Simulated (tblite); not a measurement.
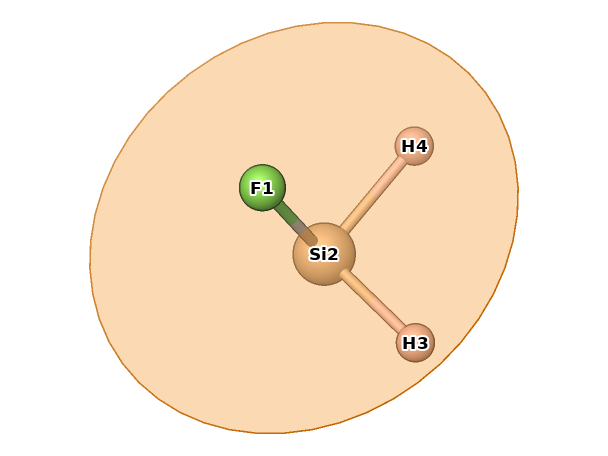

A disc through the centre of mass is drawn in. Distant atoms are faded towards the background colour. State: charge −1, singlet. Computed geometry: GFN2-xTB optimisation. A GFN2-xTB frequency run at this geometry shows a minimum.

Q: Is the plane of the disc a mirror plane of the structure?

A: No. The point group is Cs, with 1 mirror plane, and this plane isn't one of its mirror planes.

The GFN2-xTB harmonic vibrations run behind this (4 atoms in its input) took 0.04 s of wall time on one thread of Intel Xeon, with a peak memory of 0.18 GiB. The host was shared with other jobs.
